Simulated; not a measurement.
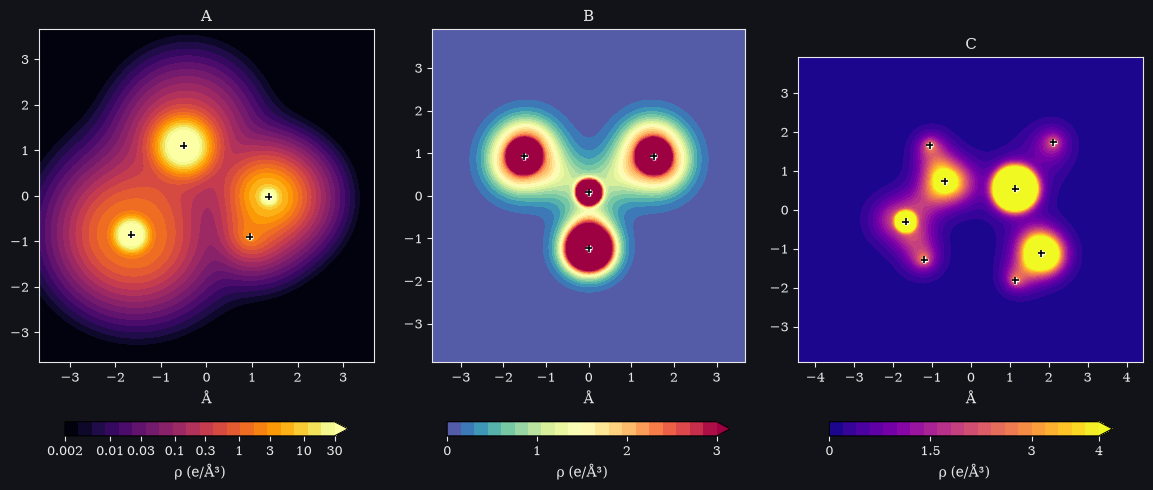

The electron density of 3 systems, each on a plane through atoms (crosses mark nuclei in the plane).

Theory: RKS PBE0-D4/def2-TZVPP.

System 1: CH$_{6}$GaNO, the plane of atoms N2, Ga1 and O4. The reactant side of a reaction path; geometry: PBE0-D4/def2-TZVP.

```csv
atom,x (Å),y (Å),z (Å)
Ga,-0.4969,0.2843,1.4439
N,0.4351,-0.6935,0.2311
C,0.5703,-0.4650,-1.1867
O,-1.3808,1.7230,0.8519
H,-1.3012,1.8850,-0.0896
H,-0.5650,-0.0593,2.9506
H,0.9375,-1.5051,0.5527
H,1.6112,-0.2917,-1.4870
H,0.1850,-1.3000,-1.7849
H,0.0046,0.4223,-1.4820
```

System 2: BCl$_{2}$F···HCl, the plane of atoms F2, B1 and Cl4. The reactant side of a reaction path; geometry: PBE0-D4/def2-TZVP.

```xyz
6

B    -0.7124   -0.7575    0.2461
F    -1.3435    0.3192   -0.1662
Cl   -0.2750   -1.9775   -0.9115
Cl   -0.3836   -0.9486    1.9417
H     0.8615    2.0565   -0.7088
Cl    1.8530    1.3078   -0.4011
```

System 3: GaH$_{5}$OS, the plane of atoms S2, Ga1 and O6. The reactant side of a reaction path; geometry: PBE0-D4/def2-TZVP.

```xyz
8

Ga   -0.7887    0.0826   -0.5255
S     0.9289    1.5415   -0.7159
H    -0.8550   -1.0555   -1.5909
H    -1.9859    0.6482    0.3129
H     1.0231   -0.3136    1.1030
O     0.2617   -0.9177    1.1042
H     1.5899    0.8331   -1.6453
H    -0.1742   -0.8185    1.9573
```

Match each panel to its system.

Answer. Panel A is system 3, GaH$_{5}$OS: the plane holds Ga, S, H and O. Ga–O (2.18 Å): ρ at the midpoint is about 0.36 e/Å³. Panel B is system 2, BCl$_{2}$F···HCl: the plane holds B, F and Cl. B–F (1.31 Å): the density is about 2.3 e/Å³ at the midpoint. Panel C is system 1, CH$_{6}$GaNO: the plane holds Ga, N, C, O and H. C–N (1.44 Å): the density is about 1.9 e/Å³ at the midpoint.

Timing: 3 timed runs behind this (PBE0-D4/def2-TZVPP; inputs of 6 to 10 atoms) took 6.5 to 15 s of wall time each, on 4 threads of Intel Xeon at 2.5 GHz. Launch command: `dft run in.yaml --threads 4 --pin off --events-out ev --progress --plain --max-ram 9574MiB`. The hosts were shared with other jobs. The program was a development build.
